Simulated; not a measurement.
Input

```
crystal:
  periodic: [false, false, false]
  atoms:
    - { symbol: C, position_ang: [-0.29294, 0.75758, -1.2578] }
    - { symbol: O, position_ang: [0.07473, -0.58435, -1.21135] }
    - { symbol: C, position_ang: [0.30181, -1.09673, 0.05489] }
    - { symbol: Si, position_ang: [0.19495, -0.29497, 1.6171] }
    - { symbol: H, position_ang: [-0.43658, 1.01374, -2.30657] }
    - { symbol: H, position_ang: [0.48803, 1.39823, -0.826] }
    - { symbol: H, position_ang: [-1.22575, 0.93283, -0.70487] }
    - { symbol: H, position_ang: [0.57588, -2.13869, -0.02897] }
    - { symbol: H, position_ang: [0.48461, -1.07894, 2.801] }
    - { symbol: H, position_ang: [-0.16474, 1.09132, 1.86259] }
basis:
  gaussian: { orbitals: def2-SVP }
hamiltonian:
  xc: cam_b3lyp
  dispersion: d4
relax:
  f_tol: 0.015
  max_steps: 40
output:
  orbitals: {}
```

Command:

```sh
dft run input.yaml --threads 2 --pin off --max-ram 3072MiB --backend cpu --events-out ev --progress --plain --runs-dir out
```

The fields are those of the run's last geometry, not of the input's.

Method: RKS CAM-B3LYP-D4/def2-SVP.

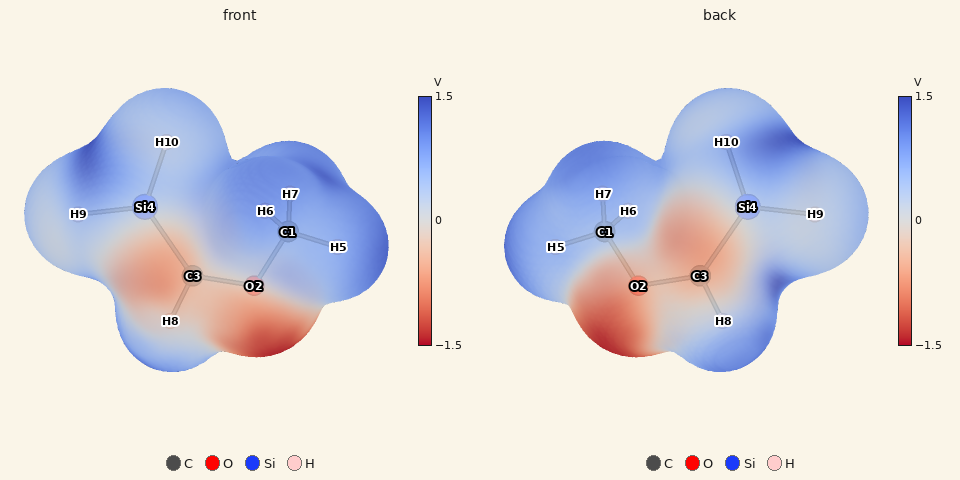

C2H6OSi. The molecular electrostatic potential painted on the density surface at 0.004 e/bohr³, seen from the front and from behind; red is negative and blue positive.

**Describe the electrostatic potential map.**

The most negative region (about −1.4 V) lies over O2, the most positive (about +1.4 V) over Si4. O2 is a likely acceptor of a hydrogen bond.

The CAM-B3LYP-D4/def2-SVP relaxation behind this (10 atoms in its input) took 18 s (wall time) on 2 threads of Arm Neoverse V1, with a peak memory of 0.2 GiB. The host was shared, and the program was a development build.
